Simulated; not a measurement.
## Simulated STM of Ni(100)-(2x1)-Cl, hollow site

What would an STM show on Ni(100)-(2x1)-Cl, hollow site at several biases?

Program: an electronic-structure code. Level of theory: plane-wave DFT, LDA, built-in PAW, in the first sound run; inputs show where later runs differ. Results are calculated unless marked as measured.

## 1. Starting point

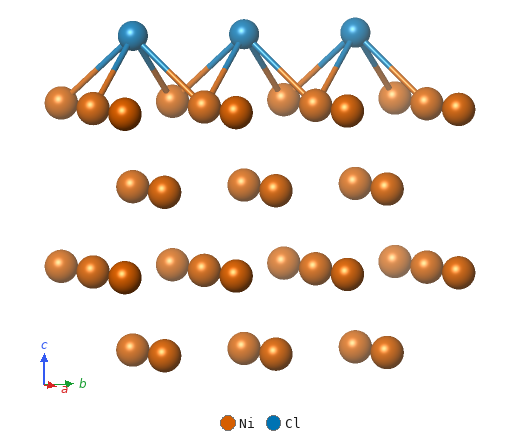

The starting structure, seen from the side, with the c axis up (nickel orange, chlorine blue). 1×3×1 cells are drawn. Bonds to atoms that aren't drawn are left out. Some periodic images of atoms are drawn too.

The cell holds 9 atoms: 8 Ni and 1 Cl. Cell: a = 4.978 Å, b = 2.489 Å, c = 23.768 Å, α = 90.0°, β = 90.0°, γ = 90.0°. Vacuum lies along c.

## 2. Relaxation

The structure is relaxed first, because levels and dipoles at a surface follow the positions of the outer atoms.

input.yaml

```yaml
crystal:
  lattice:
    - [4.9780317396, 0.0, 0.0]
    - [0.0, 2.4890158698, 0.0]
    - [0.0, 0.0, 23.7680537625]
  atoms:
    - { symbol: Ni, position: [0.25, 0.5, 0.3576228868], spin: 0.7 }
    - { symbol: Ni, position: [0.75, 0.5, 0.3576228868], spin: 0.7 }
    - { symbol: Ni, position: [0.0, 0.0, 0.431671861], spin: 0.7 }
    - { symbol: Ni, position: [0.5, 0.0, 0.431671861], spin: 0.7 }
    - { symbol: Ni, position: [0.25, 0.5, 0.5057208352], spin: 0.7 }
    - { symbol: Ni, position: [0.75, 0.5, 0.5057208352], spin: 0.7 }
    - { symbol: Ni, position: [0.0, 0.0, 0.5797698094], spin: 0.7 }
    - { symbol: Ni, position: [0.5, 0.0, 0.5797698094], spin: 0.7 }
    - { symbol: Cl, position: [0.25, 0.5, 0.6423771132] }
magnetization:
  spin_polarized: true
kpoints:
  mp_grid: { grid: [6, 11, 1] }
hamiltonian:
  xc: lda
scf:
  occupations: { method: fermi_dirac, width: 0.1 }
  convergence: { dr2_threshold: 1.0e-08 }
efield:
  axis: 3
  dipole_correction: true
  ramp_position: 0.97
  ramp_width: 0.06
relax:
  f_tol: 0.015
  max_steps: 90
  constraints: [{ sites: [0, 1, 2, 3] }]
output:
  write_potential: true
  write_density: true
  volumetric_format: npy
```

The run is started by

```
$ dft run input.yaml --threads 4 --pin off --max-ram 6144MiB --backend cpu --events-out ev --progress --plain --runs-dir out
```

Numbers of over 12 decimals in the logs are rounded to 6 here.

The log of the run:

```text
Engine: dft, aarch64-unknown-linux-gnu
Pseudopotentials: kind: paw
Pseudopotential: Ni, paw, valence charge 18, recommended cutoff 420 eV (normal), Ni.paw
Pseudopotential: Cl, paw, valence charge 7, recommended cutoff 420 eV (normal), Cl.paw
Functional definition: SPW92
  exchange = slater_x
  correlation = pw_c
Crystal: 9 atoms, lattice volume = 294.496 Å³
Basis set: ecut = 420 eV, 5759 PW (Γ)
Bands: 94, of which v1, the nominal top of the filled ones, is band 76 counted from 1 (75 counted from 0)
Symmetry: 4 space group operations
k-points: 24 of 66
Non-local potential: Ni, projectors of the file, l = 0: 3, l = 1: 2, l = 2: 3, l = 3: 1
Non-local potential: Cl, projectors of the file, l = 0: 2, l = 1: 2, l = 2: 2
PAW form: soft (Blöchl's): semilocal exchange-correlation on the pseudo side does not see the compensation charge
PAW frozen core: Ni, regenerated for the run's functional, and the local potential with it (the file was generated under x = pbe(κ = 0.804, μ = 0.219515), c = pbe(β = 0.066725))
PAW frozen core: Cl, regenerated for the run's functional, and the local potential with it (the file was generated under x = pbe(κ = 0.804, μ = 0.219515), c = pbe(β = 0.066725))
PAW one-centre angular grid: Ni, 590 points (default); XC on 64 Gauss nodes
PAW one-centre angular grid: Cl, 110 points (default); XC on 64 Gauss nodes
Initial density: superposition of atomic densities (neutral atoms: chi_scale 0, normalization atom)
Starting moments: Σ|m| = 5.6 μB on 8 of 9 sites
Initial wavefunctions: pseudopotential atomic-orbital guess
Functional: x = slater, c = lda
SCF iter   1: F=—  HF=-47219.494370 eV  |F-HF|=—  |Δ(HF+E_count)|=         —  Δρ=2.58e-2 (↑1.42e-2 ↓2.58e-2)  dr2=2.15e1  dr2_m=2.67e-1  M=5.678 μB ∫|m|=5.903 μB  β_m=1.00  ethr=3.10e-3  p=-0.000 e·Å  D=-1.01e-7 V/Å  ΔV_dip=0.00 eV  dr2_dipole=3.25e0  V_vac-E_F(+/−)=7.13/7.13 eV  ⟨swp⟩=10.7  Hψ=24039  notcnv=0  defer=140
Mixer restart at iter 1: flushing history
efield: sawtooth ramp at fractional position 0.9700 (set: `efield.ramp_position`, or a place that a band, a saddle search or an elastic batch's reference lends), width 0.0600; the density the first Hamiltonian is built on has a dipole p = -0.000 e·Å; the dipole correction subtracts the counter field D = -1.01e-7 V/Å, which shifts the + side's vacuum level by +0.00 eV against the − side's; the planar-averaged density in the ramp window peaks in size at 2.3e-5 e/Å³
preconditioner: auto → LDOS  [metal: Δε(μ)=0.004 eV  Ē_g=7.480 eV  σ=0.100 eV  W_gap=0.01  n_scr=48 (ndim 8)  ℏωp=20.2 eV  f_vac=0.603  D(μ)=16.20/eV (n_scr^D=168)]
spin=Collinear: LDOS preconditioning applied to the charge; magnetization (m = ρ↑ − ρ↓) channel mixes plain (no charge-response kernel on spin).
SCF iter   2: F=—  HF=-47220.026988 eV  |F-HF|=—  |Δ(HF+E_count)|=   5.33e-1  Δρ=1.71e-2 (↑1.71e-2 ↓1.52e-2)  dr2=7.13e0  dr2_m=6.73e-3  M=5.544 μB ∫|m|=5.964 μB  β_m=0.31  ethr=3.10e-3  p=0.020 e·Å  D=1.24e-2 V/Å  ΔV_dip=-0.30 eV  dr2_dipole=1.50e0  V_vac-E_F(+/−)=6.06/6.35 eV  ⟨swp⟩=2.9  Hψ=7817  notcnv=0  defer=245
density mixer auto → msr1: a metal under ldos (density of states about μ 3.50 of a free-electron gas's, 48 screened modes)
SCF iter   3: F=—  HF=-47223.693440 eV  |F-HF|=—  |Δ(HF+E_count)|=    3.67e0  Δρ=6.15e-3 (↑6.08e-3 ↓6.15e-3)  dr2=1.71e0  dr2_m=1.01e-2  M=5.504 μB ∫|m|=5.955 μB  β_m=0.38  ethr=3.10e-3  p=0.039 e·Å  D=2.37e-2 V/Å  ΔV_dip=-0.56 eV  dr2_dipole=4.74e-1  V_vac-E_F(+/−)=5.36/5.93 eV  ⟨swp⟩=3.2  Hψ=7316  notcnv=0  defer=255
SCF iter   4: F=—  HF=-47226.747223 eV  |F-HF|=—  |Δ(HF+E_count)|=    3.05e0  Δρ=6.86e-3 (↑3.64e-3 ↓6.86e-3)  dr2=1.86e-1  dr2_m=2.49e-2  M=5.402 μB ∫|m|=5.921 μB  β_m=0.69  ethr=1.14e-3  p=0.057 e·Å  D=3.53e-2 V/Å  ΔV_dip=-0.84 eV  dr2_dipole=2.68e-5  V_vac-E_F(+/−)=4.71/5.55 eV  ⟨swp⟩=3.0  Hψ=5951  notcnv=0  defer=262
SCF iter   5: F=—  HF=-47227.714543 eV  |F-HF|=—  |Δ(HF+E_count)|=         —  Δρ=7.63e-3 (↑5.84e-3 ↓7.63e-3)  dr2=7.19e-2  dr2_m=1.03e-1  M=4.962 μB ∫|m|=5.480 μB  β_m=0.69  ethr=1.23e-4  p=0.051 e·Å  D=3.11e-2 V/Å  ΔV_dip=-0.74 eV  dr2_dipole=4.51e-3  V_vac-E_F(+/−)=4.64/5.38 eV  ⟨swp⟩=2.8  Hψ=10149  notcnv=0  defer=278
SCF iter   6: F=—  HF=-47227.787738 eV  |F-HF|=—  |Δ(HF+E_count)|=   7.32e-2  Δρ=4.99e-3 (↑1.76e-3 ↓4.99e-3)  dr2=4.01e-2  dr2_m=2.38e-2  M=4.819 μB ∫|m|=5.317 μB  β_m=0.85  ethr=4.76e-5  p=0.046 e·Å  D=2.83e-2 V/Å  ΔV_dip=-0.67 eV  dr2_dipole=4.27e-4  V_vac-E_F(+/−)=4.69/5.36 eV  ⟨swp⟩=2.0  Hψ=7030  notcnv=0  defer=278
SCF iter   7: F=—  HF=-47227.824377 eV  |F-HF|=—  |Δ(HF+E_count)|=   3.66e-2  Δρ=4.17e-3 (↑3.21e-3 ↓4.17e-3)  dr2=8.91e-2  dr2_m=3.50e-3  M=4.774 μB ∫|m|=5.265 μB  β_m=0.67  ethr=2.66e-5  p=0.039 e·Å  D=2.42e-2 V/Å  ΔV_dip=-0.57 eV  dr2_dipole=7.43e-6  V_vac-E_F(+/−)=4.66/5.24 eV  ⟨swp⟩=2.2  Hψ=8585  notcnv=0  defer=278
SCF iter   8: F=—  HF=-47227.797675 eV  |F-HF|=—  |Δ(HF+E_count)|=   2.67e-2  Δρ=7.35e-4 (↑3.52e-4 ↓7.35e-4)  dr2=2.16e-3  dr2_m=1.62e-4  M=4.740 μB ∫|m|=5.224 μB  β_m=0.63  ethr=2.66e-5  p=0.040 e·Å  D=2.48e-2 V/Å  ΔV_dip=-0.59 eV  dr2_dipole=6.03e-6  V_vac-E_F(+/−)=4.68/5.26 eV  ⟨swp⟩=2.4  Hψ=9020  notcnv=0  defer=280
SCF iter   9: F=—  HF=-47227.798439 eV  |F-HF|=—  |Δ(HF+E_count)|=   7.64e-4  Δρ=3.99e-4 (↑2.52e-4 ↓3.99e-4)  dr2=7.04e-4  dr2_m=5.48e-5  M=4.746 μB ∫|m|=5.231 μB  β_m=0.56  ethr=1.43e-6  p=0.040 e·Å  D=2.48e-2 V/Å  ΔV_dip=-0.59 eV  dr2_dipole=9.00e-6  V_vac-E_F(+/−)=4.67/5.26 eV  ⟨swp⟩=3.1  Hψ=8833  notcnv=0  defer=280
SCF iter  10: F=—  HF=-47227.798635 eV  |F-HF|=—  |Δ(HF+E_count)|=   1.95e-4  Δρ=1.95e-4 (↑8.96e-5 ↓1.95e-4)  dr2=1.10e-4  dr2_m=2.07e-5  M=4.751 μB ∫|m|=5.237 μB  β_m=0.58  ethr=4.66e-7  p=0.040 e·Å  D=2.47e-2 V/Å  ΔV_dip=-0.59 eV  dr2_dipole=1.41e-7  V_vac-E_F(+/−)=4.67/5.26 eV  ⟨swp⟩=2.0  Hψ=6661  notcnv=0  defer=280
SCF iter  11: F=—  HF=-47227.798705 eV  |F-HF|=—  |Δ(HF+E_count)|=   7.03e-5  Δρ=6.88e-5 (↑3.48e-5 ↓6.88e-5)  dr2=1.24e-5  dr2_m=4.63e-6  M=4.754 μB ∫|m|=5.240 μB  β_m=0.60  ethr=7.30e-8  p=0.040 e·Å  D=2.48e-2 V/Å  ΔV_dip=-0.59 eV  dr2_dipole=2.78e-7  V_vac-E_F(+/−)=4.67/5.26 eV  ⟨swp⟩=2.4  Hψ=6997  notcnv=0  defer=280
SCF iter  12: F=—  HF=-47227.798707 eV  |F-HF|=—  |Δ(HF+E_count)|=   2.14e-6  Δρ=4.24e-5 (↑2.40e-5 ↓4.24e-5)  dr2=6.67e-6  dr2_m=8.26e-7  M=4.755 μB ∫|m|=5.240 μB  β_m=0.54  ethr=8.21e-9  p=0.040 e·Å  D=2.48e-2 V/Å  ΔV_dip=-0.59 eV  dr2_dipole=1.36e-7  V_vac-E_F(+/−)=4.67/5.26 eV  ⟨swp⟩=2.8  Hψ=7667  notcnv=0  defer=280
[...]
spin=Collinear: LDOS preconditioning applied to the charge; magnetization (m = ρ↑ − ρ↓) channel mixes plain (no charge-response kernel on spin).
SCF iter   2: F=—  HF=-47227.956777 eV  |F-HF|=—  |Δ(HF+E_count)|=   5.97e-5  Δρ=8.36e-5 (↑8.36e-5 ↓6.08e-5)  dr2=1.12e-4  dr2_m=1.41e-6  M=4.662 μB ∫|m|=5.120 μB  β_m=0.39  ethr=1.86e-7  p=0.040 e·Å  D=2.46e-2 V/Å  ΔV_dip=-0.58 eV  dr2_dipole=3.88e-5  V_vac-E_F(+/−)=4.68/5.26 eV  ⟨swp⟩=1.8  Hψ=5790  notcnv=0  defer=282
density mixer auto → msr1: a metal under ldos (density of states about μ 3.41 of a free-electron gas's, 48 screened modes)
SCF iter   3: F=—  HF=-47227.956767 eV  |F-HF|=—  |Δ(HF+E_count)|=   1.07e-5  Δρ=4.63e-5 (↑4.63e-5 ↓4.20e-5)  dr2=1.39e-5  dr2_m=4.10e-6  M=4.662 μB ∫|m|=5.120 μB  β_m=0.57  ethr=7.44e-8  p=0.040 e·Å  D=2.44e-2 V/Å  ΔV_dip=-0.58 eV  dr2_dipole=5.03e-6  V_vac-E_F(+/−)=4.68/5.26 eV  ⟨swp⟩=1.7  Hψ=5568  notcnv=0  defer=282
SCF iter   4: F=—  HF=-47227.956777 eV  |F-HF|=—  |Δ(HF+E_count)|=   1.06e-5  Δρ=3.93e-5 (↑3.93e-5 ↓1.96e-5)  dr2=6.34e-6  dr2_m=6.17e-7  M=4.662 μB ∫|m|=5.120 μB  β_m=0.50  ethr=9.22e-9  p=0.040 e·Å  D=2.44e-2 V/Å  ΔV_dip=-0.58 eV  dr2_dipole=3.39e-7  V_vac-E_F(+/−)=4.68/5.26 eV  ⟨swp⟩=2.0  Hψ=6616  notcnv=0  defer=282
SCF iter   5: F=—  HF=-47227.956777 eV  |F-HF|=—  |Δ(HF+E_count)|=   1.53e-7  Δρ=1.33e-5 (↑6.37e-6 ↓1.33e-5)  dr2=5.12e-7  dr2_m=1.47e-7  M=4.662 μB ∫|m|=5.120 μB  β_m=0.52  ethr=4.20e-9  p=0.040 e·Å  D=2.44e-2 V/Å  ΔV_dip=-0.58 eV  dr2_dipole=2.91e-8  V_vac-E_F(+/−)=4.68/5.26 eV  ⟨swp⟩=2.2  Hψ=7208  notcnv=0  defer=282
SCF iter   6: F=—  HF=-47227.956778 eV  |F-HF|=—  |Δ(HF+E_count)|=   5.36e-7  Δρ=6.44e-6 (↑6.44e-6 ↓4.89e-6)  dr2=2.66e-7  dr2_m=5.79e-8  M=4.662 μB ∫|m|=5.120 μB  β_m=0.51  ethr=3.39e-10  p=0.040 e·Å  D=2.44e-2 V/Å  ΔV_dip=-0.58 eV  dr2_dipole=2.85e-8  V_vac-E_F(+/−)=4.68/5.26 eV  ⟨swp⟩=2.9  Hψ=8164  notcnv=0  defer=282
SCF iter   7: F=—  HF=-47227.956778 eV  |F-HF|=—  |Δ(HF+E_count)|=   1.10e-7  Δρ=3.74e-6 (↑3.74e-6 ↓1.81e-6)  dr2=5.45e-8  dr2_m=1.26e-8  M=4.662 μB ∫|m|=5.120 μB  β_m=0.49  ethr=1.76e-10  p=0.040 e·Å  D=2.44e-2 V/Å  ΔV_dip=-0.58 eV  dr2_dipole=1.20e-8  V_vac-E_F(+/−)=4.68/5.26 eV  ⟨swp⟩=2.1  Hψ=6529  notcnv=0  defer=282
SCF iter   8: F=—  HF=-47227.956778 eV  |F-HF|=—  |Δ(HF+E_count)|=   7.02e-9  Δρ=1.74e-6 (↑1.13e-6 ↓1.74e-6)  dr2=1.09e-8  dr2_m=3.47e-9  M=4.662 μB ∫|m|=5.120 μB  β_m=0.55  ethr=3.61e-11  p=0.040 e·Å  D=2.44e-2 V/Å  ΔV_dip=-0.58 eV  dr2_dipole=7.32e-10  V_vac-E_F(+/−)=4.68/5.26 eV  ⟨swp⟩=2.2  Hψ=7134  notcnv=0  defer=282
SCF iter   9: F=—  HF=-47227.956778 eV  |F-HF|=—  |Δ(HF+E_count)|=   1.81e-8  Δρ=9.27e-7 (↑9.04e-7 ↓9.27e-7)  dr2=3.88e-9  dr2_m=7.60e-10  M=4.662 μB ∫|m|=5.120 μB  β_m=0.51  ethr=7.19e-12  p=0.040 e·Å  D=2.44e-2 V/Å  ΔV_dip=-0.58 eV  dr2_dipole=4.16e-11  V_vac-E_F(+/−)=4.68/5.26 eV  ⟨swp⟩=2.8  Hψ=9017  notcnv=0  defer=282
SCF iter  10: F=-47227.956778 eV  HF=-47227.956778 eV  |F-HF|=8.40e-9  |Δ(HF+E_count)|=   1.66e-9  Δρ=8.45e-7 (↑1.62e-7 ↓8.45e-7)  dr2=7.48e-9  dr2_m=3.67e-10  M=4.662 μB ∫|m|=5.120 μB  ethr=2.57e-12  p=0.040 e·Å  D=2.44e-2 V/Å  ΔV_dip=-0.58 eV  dr2_dipole=1.44e-9  V_vac-E_F(+/−)=4.68/5.26 eV  ⟨swp⟩=6.8  Hψ=30727  notcnv=0
SCF 5 converged in 10 iterations: F = -47227.956778 eV  dr2 = 7.48e-9
relax step   5: F+E_penalty+E_count = -47227.95677804 eV  Δ(F+E_penalty+E_count) = -8.623e-5 eV  max|allowed force component| = 3.500e-3 eV/Å  Δτ_max = 0.0049 Å  (10 SCF iters, accepted)
NSCF: frozen V_eff on 24 k-points
the band table was solved once a step of the walk had ended and its energy, with any forces and stress, was formed, with the checks that follow a solve (23989 applications of the Hamiltonian). They found nothing against the state; the energy, forces and stress were not computed again (output.eigenvalues in the input reference)
WARN: The output density's exchange-correlation potential varies sharply where the density is thin. Do not read a vacuum level from v_tot or v_xc, or from such a field of the output density. On a cell that repeats whose density bears no net charge and no dipole along the vacuum's axis use v_es (v_loc + v_h of the components); under efield.dipole_correction with no amplitude use v_es + v_field, which holds any externa [...]
SCF converged after 10 iterations
Magnetization: 4.6622 μB (77.8311 up, 73.1689 down)
Absolute magnetization: 5.1248 μB (∫|ρ↑−ρ↓|, with the PAW one-centre terms)
Spin contamination: 0.0484 ħ² per cell (⟨S²⟩ above its minimum at these occupations)
Per-site moments (μB) at R_I (Å): [(0.718900, 1.026719), (0.716628, 1.026719), (0.634490, 0.985637), (0.634490, 0.985637), (0.683637, 0.985637), (0.558509, 0.984973), (0.439812, 0.952231), (0.439812, 0.952231), (0.031417, 0.952231)]
Free energy (F): -47227.956778 eV
Harris-Foulkes:  -47227.956778 eV  (|F-HF|=8.40e-9)
Internal energy: -47227.476027 eV  (E = F + TS)
E sigma→0 (E₀):  -47227.716403 eV
Entropy (-TS):   -0.480751 eV (-53.417 meV/atom)
Fermi energy:    2.550683 eV
Dipole field:    D = 0.024330 V/Å  (p = 0.039597 e·Å, saw-weighted, corrected)
Work function:   Φ+ = 4.6837 eV   Φ− = 5.2620 eV
Levels:          The Fermi level and band energies are counted from a zero that moves with the ramp; work functions are not
--- Per-component energies (eV) ---
  E_band       = -4519.812519
  E_kinetic    = 2430.777470
  E_local      = -353434.109383  (includes V_loc(G=0)·N_el)
  E_nonlocal   = 5155.496016
  E_hartree    = 173270.772978
  E_xc         = -779.713328
  E_vxc        = -993.638200  (∫ρ·V_xc dr)
  E_paw        = -13140.984685  (= ΣΔE_a)
  E_vpaw       = -4222.242616  (= ΣTr[D̂ρ^β])
  E_aug_tail   = 0.003915  (compensation charges beyond the density's cutoff)
  E_efield     = 0.000482  (sawtooth field / dipole correction)
  E_vefield    = 2.347558  (∫n·V_field dr)
  E_ewald      = 139266.617053
  E_core_change = 3.663455  (= ΣΔE_core)
  E_smearing   = -0.480751  (= −TS)
  E_closure    = -0.000000  (closes the sum)
  Σ components = -47227.956778   (vs F -47227.956778, Δ=0.00e0)
--- Forces (eV/Å), atoms counted from 1 ---
  atom   1  Ni     0.00000000     0.00000000     0.90596134
  atom   2  Ni     0.00000000     0.00000000     0.92950269
  atom   3  Ni    -0.10396321     0.00000000    -0.91832845
  atom   4  Ni     0.10396321     0.00000000    -0.91832845
  atom   5  Ni    -0.00000000     0.00000000    -0.00077609
  atom   6  Ni     0.00000000     0.00000000     0.00350021
  atom   7  Ni     0.00299714     0.00000000    -0.00044297
  atom   8  Ni    -0.00299714     0.00000000    -0.00044297
  atom   9  Cl    -0.00000000     0.00000000    -0.00017595
  max |Σ_I F_I| component: 4.69e-4 eV/Å
--- Band table (eV; the first three rows and the last of 48) ---
  k-point 0 ↑: bands = [... 72 lower, 1.8756, 1.9644, 1.9904, 2.0575, 2.0651, 2.0981, 2.7638, 3.1251, ... 14 higher]
  k-point 1 ↑: bands = [... 72 lower, 1.8424, 1.9035, 1.9978, 2.0683, 2.0979, 2.1745, 2.6312, 3.2336, ... 14 higher]
  k-point 2 ↑: bands = [... 72 lower, 1.8006, 1.8967, 1.9847, 2.0516, 2.1167, 2.1944, 2.7070, 3.9559, ... 14 higher]
  k-point 23 ↓: bands = [... 72 lower, 2.6445, 2.6850, 2.8041, 2.9183, 4.0151, 4.1334, 5.2489, 5.4036, ... 14 higher]
--- Relaxed structure (5 steps of the walk, 5 accepted, 0 SCFs on fresh bases) ---
  F+E_penalty+E_count = -47227.95677804 eV   max|allowed force component| = 3.500e-3 eV/Å
  atoms:
    - { symbol: Ni, position: [0.250000, 0.500000, 0.3576228868] }
    - { symbol: Ni, position: [0.75, 0.500000, 0.3576228868] }
    - { symbol: Ni, position: [0.0, 0.0, 0.431671861] }
    - { symbol: Ni, position: [0.500000, 0.0, 0.431671861] }
    - { symbol: Ni, position: [0.250000, 0.500000, 0.499666] }
    - { symbol: Ni, position: [0.75, 0.500000, 0.502468] }
    - { symbol: Ni, position: [-0.00420982, 0.0, 0.571033] }
    - { symbol: Ni, position: [0.504210, 0.0, 0.571033] }
    - { symbol: Cl, position: [0.250000, 0.500000, 0.633135] }
```

Elapsed: 4.3 min, on 4 threads of Arm Neoverse V2, shared host; peak memory 1.5 GiB.

Relaxation path:

```
step  energy less that of the first step (eV)  largest force component (eV/Å)
   1                                   0.0000                          0.5426
   2                                  -0.1008                          0.3403
   3                                  -0.1570                          0.0583
   4                                  -0.1580                          0.0283
   5                                  -0.1581                          0.0035
```

Forces are held to the 4 operations that the run works with; a distortion that breaks them can't arise in this run.

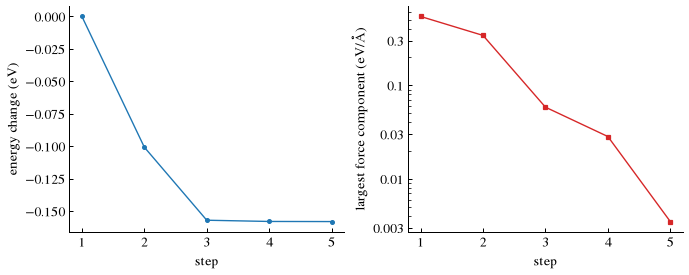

Energy and largest force along the relaxation.

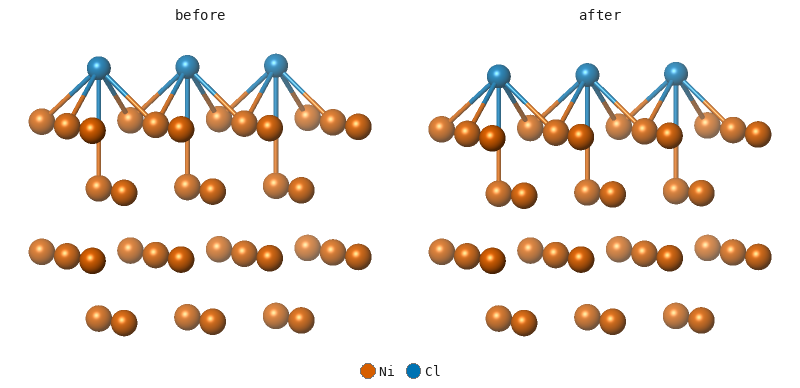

Before and after, at one scale. Bonds to atoms that aren't drawn are left out.

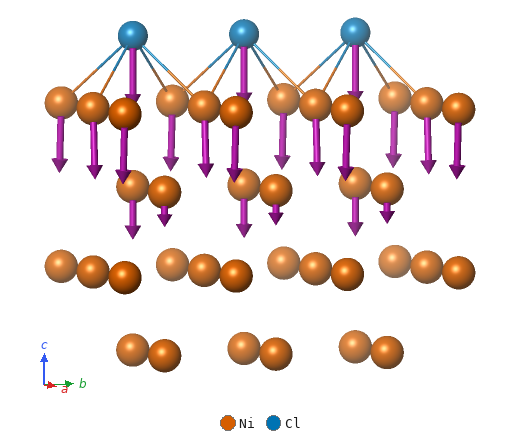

Displacements in the relaxation, exaggerated; the longest in the cell stands for 0.22 Å. Bonds to atoms that aren't drawn are left out. 1×3×1 cells are drawn. Some periodic images of atoms are drawn too.

The atoms that moved most (Å):

```
atom      dx     dy      dz  length
 Cl9   0.000  0.000  -0.220   0.220
 Ni7  -0.021  0.000  -0.208   0.209
 Ni8   0.021  0.000  -0.208   0.209
 Ni5   0.000  0.000  -0.144   0.144
 Ni6   0.000  0.000  -0.077   0.077
```

Numbers from this step:

| Property | Result |
| --- | --- |
| energy at zero smearing | -47227.7164 eV |
| total moment | 4.662 μB |
| work function, upper face | 4.684 eV |
| work function, lower face | 5.262 eV |
| dipole along the normal | 0.03960 e·Å |
| step between the vacuum levels | -0.5783 eV |

Site moment by atom:

```
atom  site moment (μB)
 Ni1             0.719
 Ni2             0.717
 Ni3             0.634
 Ni4             0.634
 Ni5             0.684
 Ni6             0.559
 Ni7             0.440
 Ni8             0.440
 Cl9             0.031
```

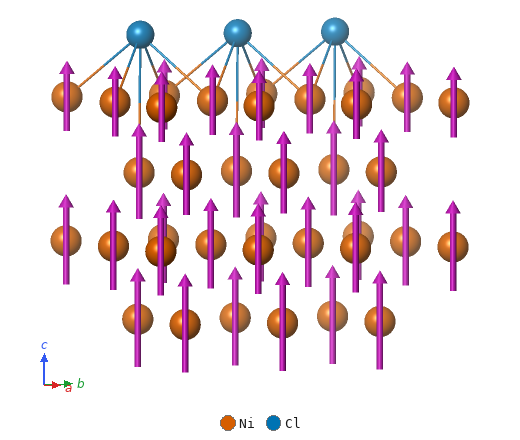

Site moment as arrows, the longest 0.719 μB. Up and down stand for the sign. Arrows give size and sign along the axis of quantisation, drawn up and down the page. Bonds to atoms that aren't drawn are left out. 1×3×1 cells are drawn. Some periodic images of atoms are drawn too.

The relaxation took 5 steps and lowered the energy by 0.16 eV; the largest force on the free atoms ends at 0.0035 eV/Å.

The work function of the upper face is 4.68 eV.

(Part 1 of 3 ends here.)

[Logs are printed without paths, hosts, clocks, repeated set-up lines and the standing remarks that a program may print on its own settings, such as how far it seeks lower states.]

[Hosts, paths, dates, database ids (printed as entryN), source tags and the programs' standing remarks are cut or masked in the printed files.]
